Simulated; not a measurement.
# Li5Y (built on the sites of a database entry of LaCu5): phonon inputs changed

Wanted: the effect of changed and faulty phonon settings on Li5Y (built on the sites of a database entry of LaCu5).

Program: an electronic-structure code. Level of theory: DFT r2SCAN, scalar-relativistic, plane waves, PAW. Results are calculated unless marked as measured.

The structure was built from a prototype and need not be the compound's stable phase.

**1. The structure**

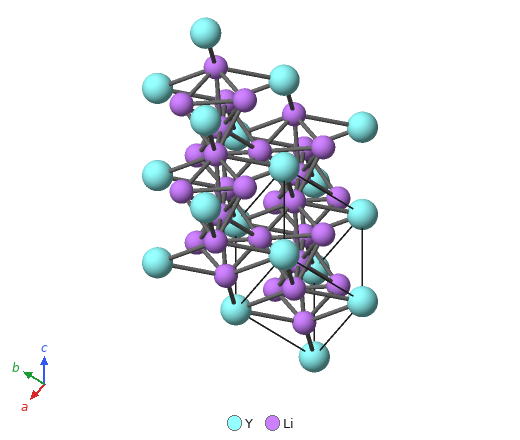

The starting structure, seen from a free direction (yttrium teal, lithium purple). 1×2×2 cells are drawn. Some periodic images of atoms are drawn too.

**2. Zone-centre response**

The cell comes from relaxations at this level that are not shown. The zone centre is the only wavevector solved here; it holds the modes that light can see, as far as symmetry allows. No field response is asked, since the mesh shows no gap.

File input.yaml:

```yaml
crystal:
  lattice:
    - [5.846637875, 0.0, 0.0]
    - [-2.9233189375, 5.0633369265, 0.0]
    - [0.0, 0.0, 4.5153555569]
  atoms:
    - { symbol: "Y", position: [0.0, 0.0, 0.0] }
    - { symbol: Li, position: [0.0, 0.5, 0.5] }
    - { symbol: Li, position: [0.3333333333, 0.6666666667, 0.0] }
    - { symbol: Li, position: [0.6666666667, 0.3333333333, 0.0] }
    - { symbol: Li, position: [0.5, 0.0, 0.5] }
    - { symbol: Li, position: [0.5, 0.5, 0.5] }
kpoints:
  mp_grid: { grid: [10, 10, 8] }
hamiltonian:
  xc: r2scan
scf:
  occupations: { method: methfessel_paxton, width: 0.2 }
output:
  eigenvalues: true
phonons:
  method: dfpt
```

Command:

```bash
dft run input.yaml --threads 8 --pin off --max-ram 14336MiB --backend cpu --events-out ev --progress --plain --runs-dir out
```

Numbers of over 12 decimals in the logs are rounded to 6 here.

Output:

```text
Engine: dft, x86_64-unknown-linux-gnu
Pseudopotentials: kind: paw
Pseudopotential: Y, paw, valence charge 11, recommended cutoff 500 eV (meta_gga), Y.paw
Pseudopotential: Li, paw, valence charge 3, recommended cutoff 500 eV (meta_gga), Li.paw
Functional definition: r2SCAN
  parameter k0 = 0.174
  parameter k1 = 0.065
  parameter a1 = 4.9479
  exchange = r2scan_x(k0 = k0, k1 = k1, a1 = a1)
  correlation = r2scan_c
Crystal: 6 atoms, lattice volume = 133.670 Å³
Basis set: ecut = 500 eV, 3425 PW (Γ), exchange–correlation on 270×270×216 points (216 copies of the dense FFT grid, shifted against one another)
Bands: 19, of which v1, the nominal top of the filled ones, is band 13 counted from 1 (12 counted from 0)
Symmetry: 24 space group operations
k-points: 404 of 800 (irreducible under 1 space group operation, time reversal used)
Non-local potential: Y, projectors of the file, l = 0: 3, l = 1: 2, l = 2: 2, l = 3: 1
Non-local potential: Li, projectors of the file, l = 0: 3, l = 1: 2, l = 2: 1
PAW form: soft (Blöchl's): semilocal exchange-correlation on the pseudo side does not see the compensation charge
PAW frozen core: Y, regenerated for the run's functional (the file was generated under x = pbe(κ = 0.804, μ = 0.219515), c = pbe(β = 0.066725))
PAW one-centre angular grid: Y, 590 points (default); XC on 160 Gauss nodes
PAW one-centre angular grid: Li, 302 points (default); XC on 327 of its mesh's 2665 points in the sphere
Initial density: superposition of atomic densities (neutral atoms: chi_scale 0, normalization atom), corrected by the library's trained network
Initial wavefunctions: pseudopotential atomic-orbital guess
Functional: x = r2scan, c = r2scan; τ floored in thin density (d = 2e-4 eV/Å³)
SCF iter   1: F=—  HF=-4884.643790 eV  |F-HF|=—  |Δ(HF+E_count)|=         —  Δρ=4.00e-3  dr2=3.23e-2  dr2_τ=5.94e-3  ethr=1.77e-3  ⟨swp⟩=4.6  Hψ=34537  notcnv=0
preconditioner: auto → Kerker (q_TF=auto, 2.077 Å⁻¹)  [metal: Δε(μ)=0.030 eV  Ē_g=2.913 eV  σ=0.200 eV  W_gap=0.13  n_scr=20 (ndim 8)  ℏωp=9.1 eV  f_vac=0.000  D(μ)=4.16/eV (n_scr^D=26)]
SCF iter   2: F=—  HF=-4884.647415 eV  |F-HF|=—  |Δ(HF+E_count)|=   3.63e-3  S|Δr|=    0.00e0  Δρ=2.39e-3  dr2=1.31e-2  dr2_τ=2.78e-4  ethr=1.24e-4  ⟨swp⟩=3.0  Hψ=16729  notcnv=0
SCF iter   3: F=—  HF=-4884.646330 eV  |F-HF|=—  |Δ(HF+E_count)|=   1.09e-3  S|Δr|=    0.00e0  Δρ=6.24e-4  dr2=1.40e-3  dr2_τ=6.76e-5  ethr=5.02e-5  ⟨swp⟩=2.0  Hψ=10656  notcnv=0
SCF iter   4: F=—  HF=-4884.646214 eV  |F-HF|=—  |Δ(HF+E_count)|=   1.17e-4  S|Δr|=    0.00e0  Δρ=2.53e-4  dr2=1.80e-4  dr2_τ=7.00e-6  ethr=5.40e-6  ⟨swp⟩=1.9  Hψ=8555  notcnv=0
SCF iter   5: F=—  HF=-4884.646184 eV  |F-HF|=—  |Δ(HF+E_count)|=   2.98e-5  S|Δr|=    0.00e0  Δρ=1.24e-4  dr2=3.44e-5  dr2_τ=8.43e-7  ethr=6.94e-7  ⟨swp⟩=1.1  Hψ=7788  notcnv=0
SCF iter   6: F=—  HF=-4884.646183 eV  |F-HF|=—  |Δ(HF+E_count)|=   1.11e-6  S|Δr|=    0.00e0  Δρ=2.67e-5  dr2=1.98e-6  dr2_τ=2.87e-8  ethr=1.32e-7  ⟨swp⟩=1.2  Hψ=8073  notcnv=0
SCF iter   7: F=—  HF=-4884.646165 eV  |F-HF|=—  |Δ(HF+E_count)|=   1.72e-5  S|Δr|=    0.00e0  Δρ=4.14e-6  dr2=5.88e-8  dr2_τ=2.05e-9  ethr=7.62e-9  ⟨swp⟩=1.9  Hψ=9546  notcnv=0
SCF iter   8: F=—  HF=-4884.646165 eV  |F-HF|=—  |Δ(HF+E_count)|=   9.41e-9  S|Δr|=    0.00e0  Δρ=4.92e-7  dr2=1.22e-9  dr2_τ=1.41e-11  ethr=2.26e-10  ⟨swp⟩=2.0  Hψ=8471  notcnv=0
SCF iter   9: F=—  HF=-4884.646165 eV  |F-HF|=—  |Δ(HF+E_count)|=  1.96e-10  S|Δr|=    0.00e0  Δρ=1.02e-7  dr2=1.62e-11  dr2_τ=7.22e-13  ethr=4.67e-12  ⟨swp⟩=2.1  Hψ=9648  notcnv=0
SCF iter  10: F=-4884.646165 eV  HF=-4884.646165 eV  |F-HF|=0.00e0  |Δ(HF+E_count)|=  5.46e-12  S|Δr|=    0.00e0  Δρ=2.08e-8  dr2=7.59e-13  dr2_τ=5.72e-14  ethr=1.00e-12  ⟨swp⟩=5.1  Hψ=28303  notcnv=0
the search or the solves at the SCF's close seem to have found levels that the self-consistency loop had missed (the run counts 3). By its estimate they hold under 1e-12 electrons; where the run keeps them, the occupations were computed again with them
SCF 1 converged in 10 iterations: F = -4884.646165 eV  dr2 = 7.59e-13
  greatest PAW one-centre occupation: 0.999 electrons in one spin orbital (limit 2), on the Li atom at site 5 (counted from 0), in its partial waves of l = 0
DFPT response loops at Γ: preconditioner auto → Kerker (q_TF=auto, 2.077 Å⁻¹) (partly filled bands, converged f_vac=0.000); β = 1.00, the filter's whole step (`scf.mixing.beta` (0.50) is not read by the response loops under this deck's `scf.mixing.preconditioner`; to damp them name `kerker` or `kerker_dos`, under which they read `scf.mixing.beta`, and type it under 1.00, their step now; both keys bind the ground state too); Broyden in place of MSR1
SCF converged after 10 iterations
Stability not checked: this state was not tested for a lower state beside it, because cold or Methfessel-Paxton smearing, or corrected tetrahedra, fill the levels in a way that the test cannot read (fill_not_monotonic; see scf.lower_state_search)
Free energy (F): -4884.646165 eV
Harris-Foulkes:  -4884.646165 eV  (|F-HF|=0.00e0)
Internal energy: -4884.646384 eV  (E = F + TS)
E sigma→0 (E₀):  -4884.646220 eV
Entropy (-TS):   0.000218 eV (0.036 meV/atom)
Fermi energy:    3.122077 eV
--- Per-component energies (eV) ---
  E_band       = -646.049809
  E_kinetic    = 407.684721
  E_local      = -1419.372060  (includes V_loc(G=0)·N_el)
  E_nonlocal   = -116.976486
  E_hartree    = 441.448759
  E_xc         = -214.401738
  E_vxc        = -288.064809  (∫ρ·V_xc dr)
  E_paw        = -2950.542600  (= ΣΔE_a)
  E_vpaw       = -128.362606  (= ΣTr[D̂ρ^β])
  E_aug_tail   = -0.000502  (compensation charges beyond the density's cutoff)
  E_vtau       = 16.144421  (kinetic-family band-sum trace: ∫τ·v_τ [+ j·A + Jᵃ·Aᵃ] dr)
  E_ewald      = -1032.332524
  E_core_change = -0.153953  (= ΣΔE_core)
  E_smearing   = 0.000218  (= −TS)
  E_closure    = 0.000000  (closes the sum)
  Σ components = -4884.646165   (vs F -4884.646165, Δ=0.00e0)
--- Band table (eV; the first three rows and the last of 404) ---
  k-point 0: bands = [... 9 lower, -1.0953, 2.8224, 2.8224, 3.4292, 3.6026, 3.9062, 3.9062, 4.4037, ... 2 higher]
  k-point 1: bands = [... 9 lower, -0.9856, 2.8524, 2.8524, 3.1519, 3.6217, 3.7812, 3.7812, 4.3945, ... 2 higher]
  k-point 2: bands = [... 9 lower, -0.6649, 2.3614, 2.9282, 2.9282, 3.5494, 3.5494, 3.6698, 4.7756, ... 2 higher]
  k-point 403: bands = [... 9 lower, 1.4633, 1.5163, 1.9422, 2.0731, 3.2100, 3.8330, 3.8938, 4.1138, ... 2 higher]
--- Phonons (Γ-DFPT): 6 representative perturbations + reference, on 404 of 800 k-points (Σ response iterations 38) ---
  k mesh reduced under 1 symmetry operation, with k and −k counted as one. Each operation leaves every solved perturbation unchanged. A smaller set is not considered because the functional reads the kinetic-energy density
  ASR residual: 4.461e-4 → 0.000e0 eV/Å²; symmetrization residual: 1.614e-6 eV/Å²
  ASR residual per site (eV/Å²): 3.32e-5 4.13e-4 4.39e-4 4.39e-4 4.46e-4 4.13e-4
  Γ frequencies (cm⁻¹): 0.00 0.00 0.00 31.16 89.86 142.13 142.13 223.03 223.03 268.77 268.77 293.34 293.34 313.19 313.19 341.40 408.29 420.42
  non-analytic LO–TO correction: not included (Born effective charges unavailable; polar crystals: no LO–TO splitting at Γ)
```

Run time: 7.8 min. Hardware: 8 threads of AMD EPYC 7R43, shared host; peak memory 7.4 GiB.

Numbers from this step:

| Quantity | Value |
| --- | --- |
| volume per atom | 22.28 Å³ |
| gap on the k-mesh | 0 eV |
| sum-rule residual before enforcement | 4.46e-4 eV/Å² |
| point group | 6/mmm |
| highest optical mode at the zone centre (no LO-TO term) | 420.4 cm⁻¹ |
| lowest optical zone-centre mode | 31.16 cm⁻¹ |

Patterns of degenerate modes are one choice out of their space. Modes at Γ, with each element's share of the kinetic energy:

```
mode  frequency (cm⁻¹)  symmetry  Y %  Li %
   1               0.0  acoustic   72    28
   2               0.0  acoustic   72    28
   3               0.0  acoustic   72    28
   4              31.2       B1u    0   100
   5              89.9       A2u   28    72
   6             142.1       E1u   22    78
   7             142.1       E1u   22    78
   8             223.0       E1u    4    96
   9             223.0       E1u    4    96
  10             268.8       E2g    0   100
  11             268.8       E2g    0   100
  12             293.3       E2u    0   100
  13             293.3       E2u    0   100
  14             313.2       E1u    2    98
  15             313.2       E1u    2    98
  16             341.4       B1g    0   100
  17             408.3       B2u    0   100
  18             420.4       A2u    0   100
```

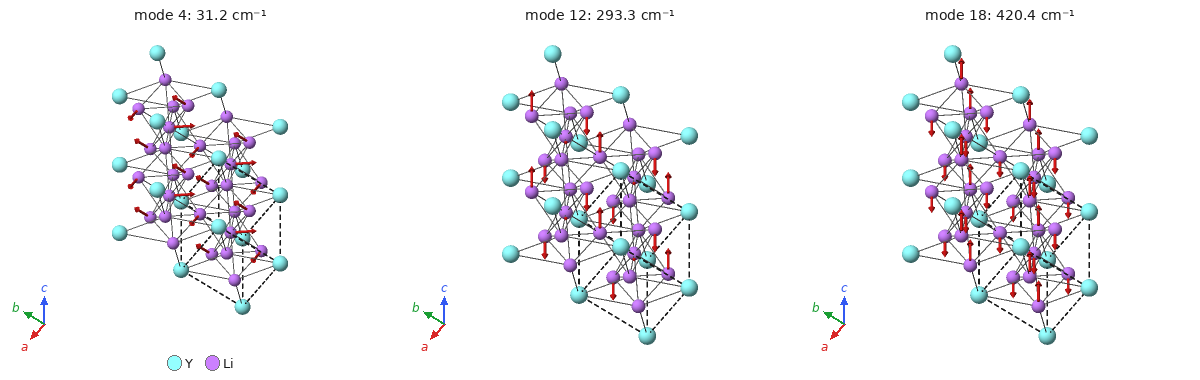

Displacement patterns of modes 4, 12 and 18 at Γ; arrows are exaggerated. 1×2×2 cells are drawn. Some periodic images of atoms are drawn too.

Before it was imposed, the acoustic sum rule was missed by 4.5e-4 eV/Å². Small misses are needed for a sound result but don't prove that mesh and cutoff are converged. The lowest optical mode is real, 31.2 cm⁻¹.

**3. Test: the unrelaxed cell**

The change under test: the unrelaxed cell. Away from rest the second derivatives are not those of a minimum. Against the base run the input also has a 2×2×2 q mesh and a cap on SCF iterations.

File input.yaml:

```yaml
crystal:
  lattice:
    - [4.91326, 0.0, 0.0]
    - [-2.45663, 4.25501, 0.0]
    - [0.0, 0.0, 3.90264]
  atoms:
    - { symbol: "Y", position: [0.0, 0.0, 0.0] }
    - { symbol: Li, position: [0.0, 0.5, 0.5] }
    - { symbol: Li, position: [0.33333333, 0.66666667, 0.0] }
    - { symbol: Li, position: [0.66666667, 0.33333333, 0.0] }
    - { symbol: Li, position: [0.5, 0.0, 0.5] }
    - { symbol: Li, position: [0.5, 0.5, 0.5] }
kpoints:
  mp_grid: { grid: [10, 10, 8] }
hamiltonian:
  xc: r2scan
scf:
  occupations: { method: methfessel_paxton, width: 0.2 }
  max_iter: 50
output:
  eigenvalues: true
phonons:
  method: dfpt
  qmesh: [2, 2, 2]
  temperatures: { t_max: 1000, t_step: 50 }
  qpath:
    path:
      - [[0.0, 0.0, 0.0], [0.5, 0.0, 0.0], [0.33333333, 0.33333333, 0.0], [0.0, 0.0, 0.0], [0.0, 0.0, 0.5], [0.5, 0.0, 0.5], [0.33333333, 0.33333333, 0.5], [0.0, 0.0, 0.5]]
      - [[0.5, 0.0, 0.5], [0.5, 0.0, 0.0]]
      - [[0.33333333, 0.33333333, 0.5], [0.33333333, 0.33333333, 0.0]]
    npoints: 10
```

Output:

```text
Warning: phonons: the dynamical matrix that this run interpolates holds no multipole term above the dipole-dipole one, and a site of this crystal is no centre of inversion, so its interpolated transverse optical and acoustic branches and sound speeds can stay off near Gamma, and the density of states and the thermodynamics with them. What a run solves at a wave vector of phonons.qpoints, Gamma apart, where the deck admits one, is free of this, and under fd what a larger phonons.supercell samples
Engine: dft, x86_64-unknown-linux-gnu
Pseudopotentials: kind: paw
Pseudopotential: Y, paw, valence charge 11, recommended cutoff 500 eV (meta_gga), Y.paw
Pseudopotential: Li, paw, valence charge 3, recommended cutoff 500 eV (meta_gga), Li.paw
Functional definition: r2SCAN
  parameter k0 = 0.174
  parameter k1 = 0.065
  parameter a1 = 4.9479
  exchange = r2scan_x(k0 = k0, k1 = k1, a1 = a1)
  correlation = r2scan_c
Crystal: 6 atoms, lattice volume = 81.588 Å³
Basis set: ecut = 500 eV, 2061 PW (Γ), exchange–correlation on 216×216×180 points (216 copies of the dense FFT grid, shifted against one another)
Bands: 19, of which v1, the nominal top of the filled ones, is band 13 counted from 1 (12 counted from 0)
Symmetry: 24 space group operations
k-points: 404 of 800 (irreducible under 1 space group operation, time reversal used)
Non-local potential: Y, projectors of the file, l = 0: 3, l = 1: 2, l = 2: 2, l = 3: 1
Non-local potential: Li, projectors of the file, l = 0: 3, l = 1: 2, l = 2: 1
PAW form: soft (Blöchl's): semilocal exchange-correlation on the pseudo side does not see the compensation charge
PAW frozen core: Y, regenerated for the run's functional (the file was generated under x = pbe(κ = 0.804, μ = 0.219515), c = pbe(β = 0.066725))
PAW one-centre angular grid: Y, 590 points (default); XC on 160 Gauss nodes
PAW one-centre angular grid: Li, 302 points (default); XC on 327 of its mesh's 2665 points in the sphere
Initial density: superposition of atomic densities (neutral atoms: chi_scale 0, normalization atom), corrected by the library's trained network
Initial wavefunctions: pseudopotential atomic-orbital guess
Functional: x = r2scan, c = r2scan; τ floored in thin density (d = 2e-4 eV/Å³)
SCF iter   1: F=—  HF=-4881.876776 eV  |F-HF|=—  |Δ(HF+E_count)|=         —  Δρ=4.81e-3  dr2=1.81e-2  dr2_τ=2.07e-2  ethr=1.77e-3  ⟨swp⟩=5.1  Hψ=32894  notcnv=0
preconditioner: auto → Kerker (q_TF=auto, 2.255 Å⁻¹)  [metal: Δε(μ)=0.002 eV  Ē_g=3.722 eV  σ=0.200 eV  W_gap=0.01  n_scr=20 (ndim 8)  ℏωp=11.6 eV  f_vac=0.000  D(μ)=4.16/eV (n_scr^D=44)]
SCF iter   2: F=—  HF=-4881.965949 eV  |F-HF|=—  |Δ(HF+E_count)|=   8.92e-2  S|Δr|=    0.00e0  Δρ=3.35e-3  dr2=1.11e-2  dr2_τ=2.32e-4  ethr=6.95e-5  ⟨swp⟩=2.0  Hψ=18428  notcnv=0  defer=152
SCF iter   3: F=—  HF=-4881.967905 eV  |F-HF|=—  |Δ(HF+E_count)|=   1.96e-3  S|Δr|=    0.00e0  Δρ=6.87e-4  dr2=6.51e-4  dr2_τ=1.98e-4  ethr=4.26e-5  ⟨swp⟩=2.0  Hψ=10437  notcnv=0  defer=152
SCF iter   4: F=—  HF=-4881.968078 eV  |F-HF|=—  |Δ(HF+E_count)|=   1.74e-4  S|Δr|=    0.00e0  Δρ=3.40e-4  dr2=1.20e-4  dr2_τ=1.15e-6  ethr=2.51e-6  ⟨swp⟩=2.1  Hψ=9627  notcnv=0  defer=152
SCF iter   5: F=—  HF=-4881.968086 eV  |F-HF|=—  |Δ(HF+E_count)|=   7.83e-6  S|Δr|=    0.00e0  Δρ=6.61e-5  dr2=7.57e-6  dr2_τ=2.24e-7  ethr=4.61e-7  ⟨swp⟩=2.9  Hψ=11068  notcnv=0  defer=152
SCF iter   6: F=—  HF=-4881.968085 eV  |F-HF|=—  |Δ(HF+E_count)|=   1.24e-6  S|Δr|=    0.00e0  Δρ=2.49e-5  dr2=1.26e-6  dr2_τ=1.48e-8  ethr=2.91e-8  ⟨swp⟩=1.1  Hψ=7546  notcnv=0  defer=152
SCF iter   7: F=—  HF=-4881.968085 eV  |F-HF|=—  |Δ(HF+E_count)|=   1.40e-7  S|Δr|=    0.00e0  Δρ=8.84e-6  dr2=1.57e-7  dr2_τ=1.72e-9  ethr=4.86e-9  ⟨swp⟩=1.9  Hψ=8252  notcnv=0  defer=152
SCF iter   8: F=—  HF=-4881.968085 eV  |F-HF|=—  |Δ(HF+E_count)|=   3.13e-9  S|Δr|=    0.00e0  Δρ=1.55e-6  dr2=4.80e-9  dr2_τ=7.97e-11  ethr=6.02e-10  ⟨swp⟩=2.0  Hψ=8962  notcnv=0  defer=152
SCF iter   9: F=—  HF=-4881.968085 eV  |F-HF|=—  |Δ(HF+E_count)|=  1.20e-10  S|Δr|=    0.00e0  Δρ=1.45e-7  dr2=1.72e-11  dr2_τ=8.80e-13  ethr=1.85e-11  ⟨swp⟩=2.0  Hψ=9087  notcnv=0  defer=152
SCF iter  10: F=-4881.968085 eV  HF=-4881.968085 eV  |F-HF|=1.82e-12  |Δ(HF+E_count)|=  1.82e-12  S|Δr|=    0.00e0  Δρ=2.51e-8  dr2=5.75e-13  dr2_τ=3.54e-14  ethr=1.00e-12  ⟨swp⟩=6.5  Hψ=29793  notcnv=0
SCF 1 converged in 10 iterations: F = -4881.968085 eV  dr2 = 5.75e-13
[...]
k-points: 70 of 800
[...]
SCF 2 converged in 3 iterations: F = -4881.968085 eV  dr2 = 8.17e-12
phonons: the bands overlap, so this run is a metal and interpolates without the dipole-dipole term. If the crystal is really an insulator or semiconductor, its LO-TO splitting is missing
DFPT response loops at Γ: preconditioner auto → Kerker (q_TF=auto, 2.255 Å⁻¹) (partly filled bands, converged f_vac=0.000); β = 1.00, the filter's whole step (`scf.mixing.beta` (0.50) is not read by the response loops under this deck's `scf.mixing.preconditioner`; to damp them name `kerker` or `kerker_dos`, under which they read `scf.mixing.beta`, and type it under 1.00, their step now; both keys bind the ground state too); Broyden in place of MSR1
NSCF: frozen V_eff on 70 k-points
NSCF: frozen V_eff on 520 k-points
DFPT response loops at q = (0, 0, -0.5) (fractional): mixed as the last ones told, above
NSCF: frozen V_eff on 520 k-points
DFPT response loops at q = (0, -0.5, 0) (fractional): mixed as the last ones told, above
```

Wall time 5.9 min (8 threads); peak memory 4.4 GiB.

The run was cut off at the time limit after its SCF cycle had converged; no result of it is taken.

The fault put into the input: phonons at the unrelaxed input cell.

(Part 1 of 2 ends here.)

[Logs are printed without paths, hosts, clocks, repeated set-up lines and the standing remarks that a program may print on its own settings, such as how far it seeks lower states.]

[Hosts, paths, dates, database ids (printed as entryN), source tags and the programs' standing remarks are cut or masked in the printed files.]
